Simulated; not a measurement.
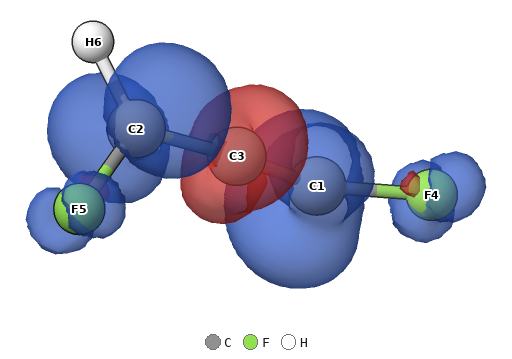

Figure 1: C3HF2 (SMILES FC#C[CH]F) (doublet). Isosurfaces of the spin density at +0.04 (blue) and −0.04 e/Å³ (red), seen at a tilt.

Geometry: B3LYP/6-31G*.

Level of theory: isolated molecule in a Gaussian basis; Kohn-Sham density functional theory, functional PBE0.

```yaml
atoms:
  - { symbol: C, position_ang: [1.0649, 1.3716, -0.8264] }
  - { symbol: C, position_ang: [-1.2315, 0.1966, -0.6962] }
  - { symbol: C, position_ang: [0.0091, 0.7065, -0.6868] }
  - { symbol: F, position_ang: [2.3110, 1.4756, -0.4570] }
  - { symbol: F, position_ang: [-1.5931, -0.7681, -1.5604] }
  - { symbol: H, position_ang: [-2.0328, 0.4740, -0.0194] }
```

Where is the unpaired spin?

The unpaired spin (1 electron) lies mostly on C1 (about 0.5), C2 (about 0.4) and F4 (about 0.1), in electrons by Hirshfeld's partition, with opposite, polarisation-induced spin on C3.

Time and hardware: the run behind this (6 atoms in its input) took 6.9 s of wall time on one thread of Intel Xeon 6975P-C (Granite Rapids). The host was shared, so the time is rough. The program was a development build.
